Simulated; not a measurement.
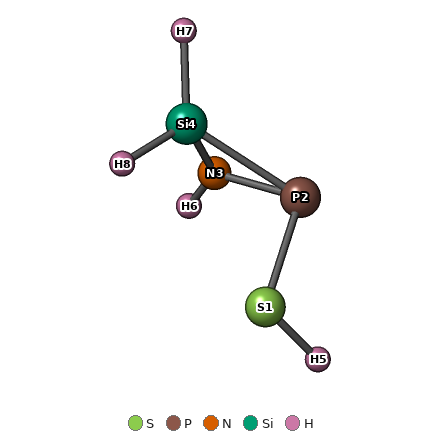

The system is H₄NPSSi (SMILES SP1N[SiH2]1) with the probe H2O; the picture shows it without the atoms that are moved over the map. The probe is moved over a plane parallel to the molecule's main plane, 2.67 Å above it. The first coordinate is: x of the probe's H atom; the second: y of the probe's H atom. Nothing is relaxed (molecule and probe rigid, the probe upright with H nearest the plane). The scan uses a 21 × 17 grid. All energies are given in meV relative to the lowest grid point. Theory: RKS SPW92 (LDA)/def2-SVPD.

Range: x of the probe's H atom from −4.30 to 4.30 Å; y of the probe's H atom from −3.44 to 3.44 Å.

> What will the energy surface look like?

The lowest grid point is at x of the probe's H atom = 0.43 Å, y of the probe's H atom = 1.72 Å. There are further wells near x of the probe's H atom = 0.00 Å, y of the probe's H atom = −0.43 Å (6 meV above the lowest at that grid point); x of the probe's H atom = 2.15 Å, y of the probe's H atom = −0.43 Å (17 meV above the lowest at that grid point). The highest grid point, x of the probe's H atom = 4.30 Å, y of the probe's H atom = 3.44 Å, lies 215 meV above the lowest. On the interpolated surface the easiest way out of the lowest well to the well at about x of the probe's H atom = −0.06 Å, y of the probe's H atom = −0.53 Å passes a barrier of about 34 meV. Fitted over the points near the minimum, the curvatures are about 0.063 and 0.22 eV/Å² along the soft and the stiff direction.

| y of the probe's H atom ↓, x of the probe's H atom → | −3.87 | −3.01 | −2.15 | −1.29 | −0.43 | 0.43 | 1.29 | 2.15 | 3.01 | 3.87 |
| --- | --- | --- | --- | --- | --- | --- | --- | --- | --- | --- |
| 3.44 | 195 | 184 | 170 | 153 | 139 | 139 | 157 | 183 | 203 | 213 |
| 2.58 | 186 | 166 | 137 | 100 | 68 | 58 | 90 | 146 | 187 | 207 |
| 1.72 | 176 | 146 | 101 | 53 | 19 | 0 | 26 | 97 | 158 | 192 |
| 0.86 | 165 | 127 | 78 | 39 | 40 | 51 | 34 | 58 | 114 | 166 |
| 0.00 | 153 | 111 | 71 | 38 | 20 | 46 | 42 | 25 | 68 | 138 |
| −0.86 | 142 | 107 | 79 | 60 | 22 | 15 | 27 | 25 | 65 | 133 |
| −1.72 | 151 | 124 | 110 | 112 | 96 | 77 | 79 | 84 | 111 | 153 |
| −2.58 | 177 | 159 | 150 | 153 | 149 | 141 | 140 | 144 | 157 | 177 |
| −3.44 | 198 | 189 | 182 | 180 | 178 | 176 | 175 | 178 | 185 | 194 |

The table holds every second grid line.

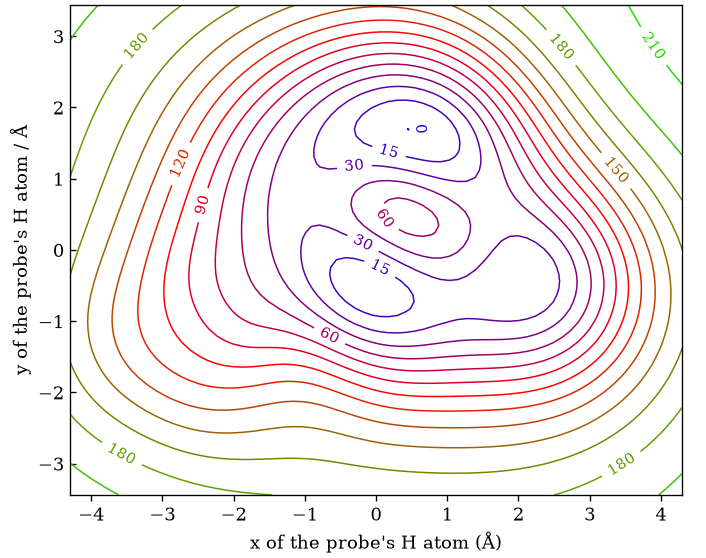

In the figure: contour lines labelled in meV. Between grid points the surface is interpolated.

Each point was launched as `dft run input.yaml --threads 1 --pin off --max-ram 2560MiB --backend cpu --events-out ev --progress --plain --runs-dir out`. The whole map (357 points run) took 29 min on 1 thread of Arm Neoverse V2, on a shared host.
